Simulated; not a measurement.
## Electronic structure of CH3AlBF in real space

```
atom    x (Å)    y (Å)    z (Å)
   F   0.6547  -3.1195   1.0032
  Al  -0.5474  -2.0615   0.5698
   B  -0.0439  -0.0569   0.4017
   C   0.2441   1.3043   0.2748
   H  -1.9982  -2.6511   0.3152
   H  -0.5101   2.0394  -0.0124
   H   1.2361   1.7226   0.4528
```

Level of theory: RKS r2SCAN-D4/6-31G*.

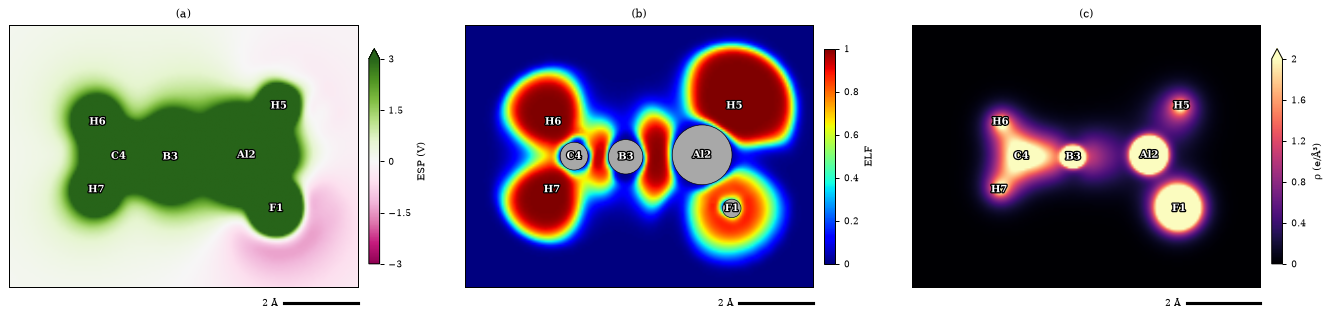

Figure 1. (a) molecular electrostatic potential; (b) electron localisation function; (c) total electron density on the molecular plane. Grey discs cover the atomic cores in the ELF map.

**Read the bonding off the picture.**

- The section cuts through F, Al, B, C and H sites.
- C–B (1.40 Å): ρ is about 1.9 e/Å³ halfway; the ELF peaks at about 0.95 between the atoms; a covalent bond.
- Al–F (1.66 Å): the density is about 0.82 e/Å³ at the midpoint; the ELF peaks at about 0.85 in the valence shell of F, 0.5 Å from its nucleus, and is about 0.30 at the midpoint.
- Al–B (2.07 Å): the density is about 0.62 e/Å³ at the midpoint; the ELF peaks at about 1 between the atoms, as expected for a shared electron pair.
- C–H (1.09 Å): ρ is about 1.9 e/Å³ halfway; the ELF climbs to about 1 towards the hydrogen, as it does in any bond to H; an ordinary covalent bond to hydrogen.
- Al–H (1.59 Å): ρ at the midpoint is about 0.53 e/Å³; the ELF climbs to about 1 towards the hydrogen.
- The ELF also peaks beside F1, away from the bonds: lone-pair regions.
- In this plane, outside the dense part of the molecule, the potential is most negative (−1.4 V) near F1.

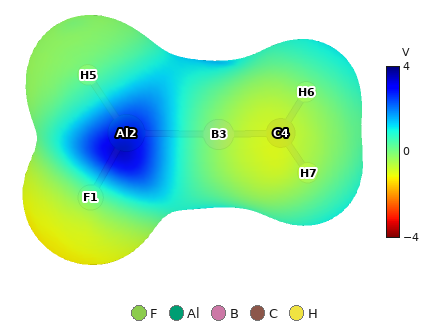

Figure 2. The molecular electrostatic potential painted on the density surface at 0.002 e/bohr³, seen across its widest extent; red is negative and blue positive.

**Which sites attract a positive test charge, and which a negative one?**

A positive charge is drawn to the negative regions and a negative charge to the positive ones. The most negative region (about −1.3 V, or −30 kcal/mol for a unit charge) lies over F1, the most positive (about +3.3 V, or +76 kcal/mol for a unit charge) over Al2.

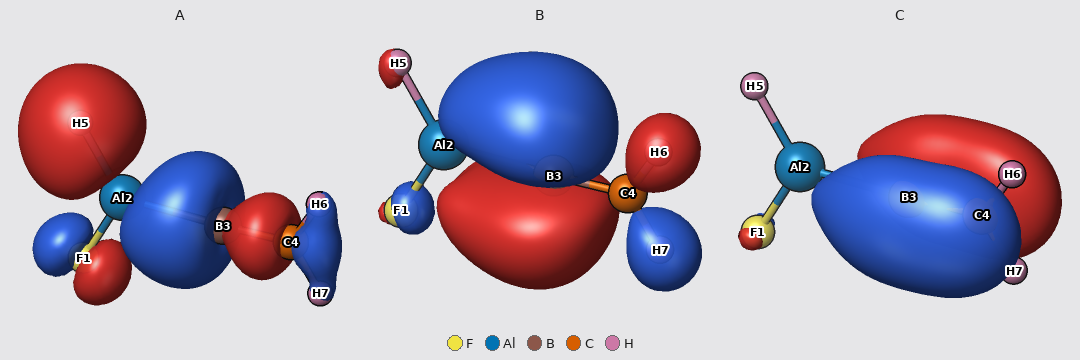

Figure 3. Three frontier orbitals at ±0.1 Å⁻³ᐟ² (red and blue are the two phases), in no order.

**Which picture is the HOMO−1, the HOMO and the LUMO?**

A is the HOMO−1 (−7.50 eV). It lies mainly on B3 (about 30 %), Al2 (about 25 %), H5 (about 25 %), F1 (about 10 %) and C4 (about 10 %); it is symmetric in the molecular plane (an in-plane orbital: σ, lone-pair or in-plane π type). C is the HOMO (−5.83 eV). By Hirshfeld shares it lies mainly on C4 (about 50 %) and B3 (about 40 %); it changes sign across the molecular plane (π type); π-bonding across B3–C4. B is the LUMO (−2.58 eV). It lies mainly on B3 (about 55 %), Al2 (about 20 %) and C4 (about 10 %); it is symmetric in the molecular plane (an in-plane orbital: σ, lone-pair or in-plane π type).

**What is the HOMO–LUMO gap?**

3.25 eV between the orbital energies.

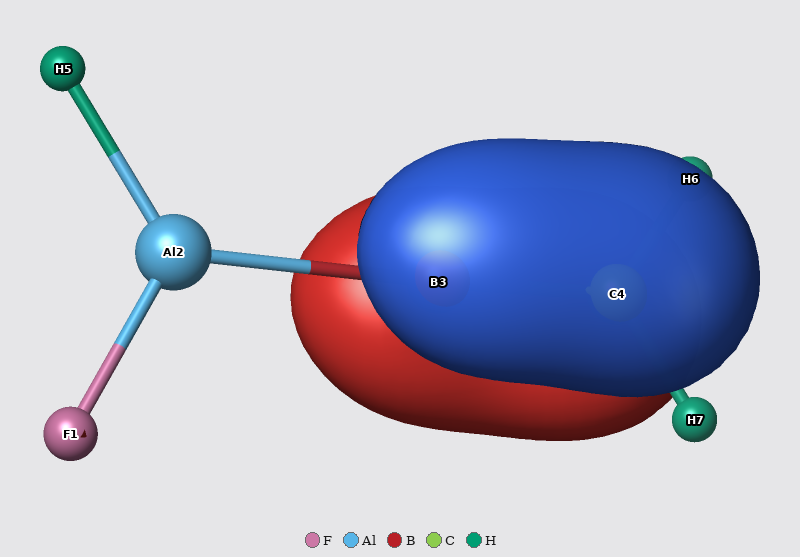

Figure 4. One frontier orbital at ±0.15 Å⁻³ᐟ² (red and blue are the two phases), seen at a tilt.

**Which orbital is it: HOMO or LUMO?**

The HOMO, at −5.83 eV. Its weight (Hirshfeld) is mainly on C4 (about 50 %) and B3 (about 40 %); it changes sign across the molecular plane (π type); π-bonding across B3–C4.

Cost: the r2SCAN-D4/6-31G* relaxation behind this (7 atoms in its input) took 29 s on 2 threads of Intel Xeon Platinum 8488C (Sapphire Rapids), with a peak memory of 0.18 GiB. The command was `dft run input.yaml --threads 2 --pin off --max-ram 3072MiB --backend cpu --events-out ev --progress --plain --runs-dir out`. The host was shared, and the program was a development build.
